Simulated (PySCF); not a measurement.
**C₆H₆O₃ (SMILES COCc1cc(=O)c1=O): density, localisation and related maps**

Input file:

```
{"job": {"kind": "nmr", "xc": "PBE0", "basis": "pcSseg-1", "pop": false}, "charge": 0, "multiplicity": 1}
C     -2.689100     0.409900    -0.233100
O     -1.342300     0.649500     0.095000
C     -0.508300    -0.443600    -0.184600
C      0.889500    -0.147300     0.179300
C      1.548300     0.913700     0.714900
C      2.871100     0.241800     0.681300
O      3.991600     0.516600     0.985400
C      2.132500    -0.976200     0.071600
O      2.391900    -2.075000    -0.314700
H     -3.235000     1.313200     0.028700
H     -3.092100    -0.437600     0.334500
H     -2.808100     0.208600    -1.304600
H     -0.833200    -1.342300     0.371000
H     -0.544800    -0.706900    -1.257600
H      1.223800     1.883400     1.041300
```

Launched as:

```sh
OMP_NUM_THREADS=1 python probes_run.py task.json out
```

Geometry: GFN2-xTB, NEB image 0 of 0 to 8.

All numbers below come from PySCF, PBE0/pcSseg-1, SCF density, gas phase, non-relativistic.

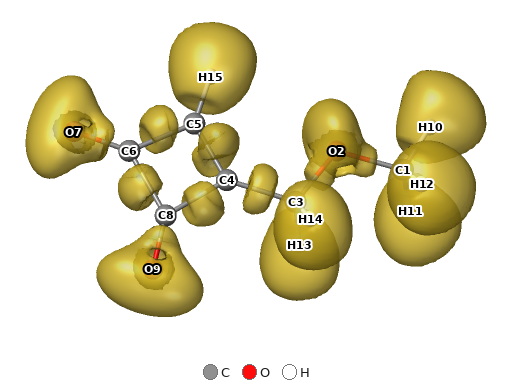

Figure 1. Isosurface of the electron localisation function at 0.75 (yellow), seen at a tilt. Core shells and regions of very low density are left out.

**Where are the electrons localised?**

The surface consists of five regions between bonded C–C atoms (shared pairs), six regions around hydrogen nuclei and three regions on O in which the atom's valence shell and bonds are merged. Profiles from the grid: C–O (1.19 Å): the ELF peaks at about 0.85 between the atoms (a short, multiple covalent bond). C–C (1.36 Å): the ELF peaks at about 0.90 between the atoms: localised, covalent bonding.

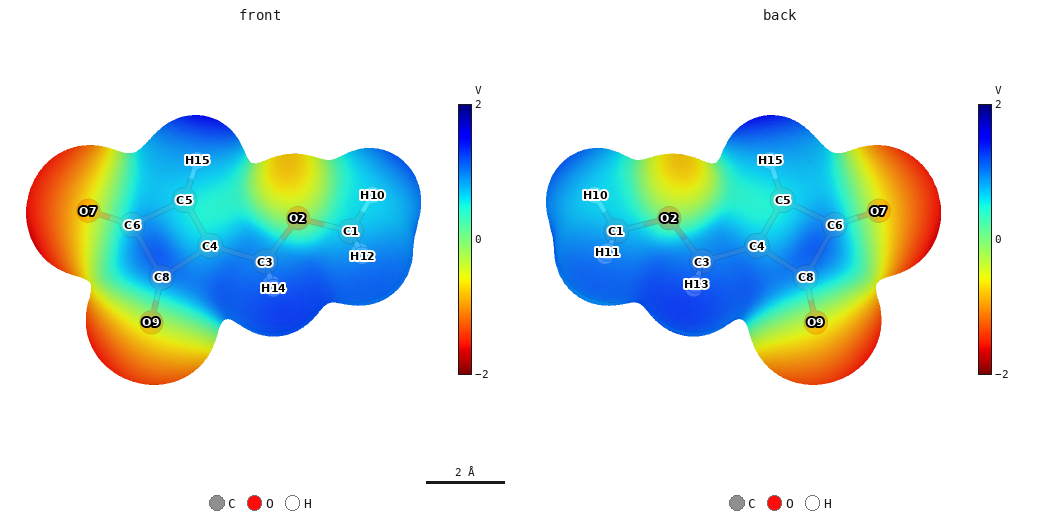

Figure 2. The molecular electrostatic potential painted on the density surface at 0.002 e/bohr³, seen from the front and from behind; red is negative and blue positive.

**Describe the electrostatic potential map.**

The most negative region (about −1.6 V) lies over O7, the most positive (about +1.4 V) over H15. O7 is a likely acceptor of a hydrogen bond.

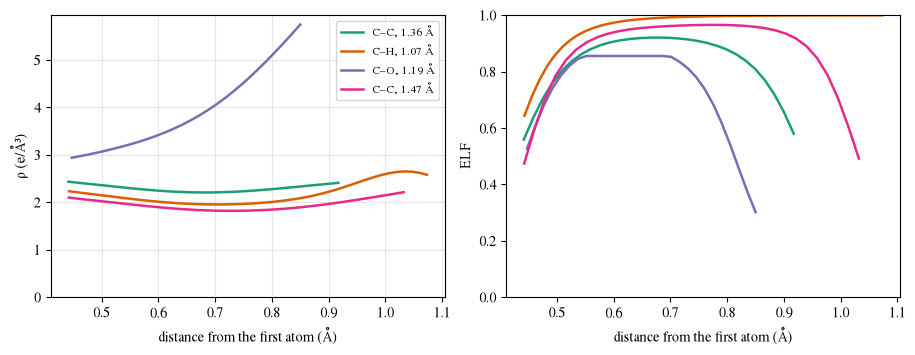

Figure 3. Electron density and electron localisation function along straight lines between neighbouring atoms. The curves leave out the atomic cores.

**Compare the contacts.**

C–C (1.36 Å): the density is about 2.2 e/Å³ at the midpoint; the ELF peaks at about 0.90 between the atoms, as expected for a covalent bond.
C–H (1.07 Å): ρ is about 2.1 e/Å³ halfway; the ELF climbs to about 1 towards the hydrogen, as it does in any bond to H (a covalent bond by its length).
C–O (1.19 Å): ρ at the midpoint is about 3.4 e/Å³; the ELF peaks at about 0.85 between the atoms; a short, multiple covalent bond.
C–C (1.47 Å): ρ at the midpoint is about 1.8 e/Å³; the ELF peaks at about 0.95 between the atoms; a shared electron pair.

The PBE0/pcSseg-1 NMR shielding run behind this (15 atoms in its input) took 58 s of wall time on one thread of Arm Neoverse N1, with a peak memory of 0.82 GiB. The host was shared, so the time is rough.
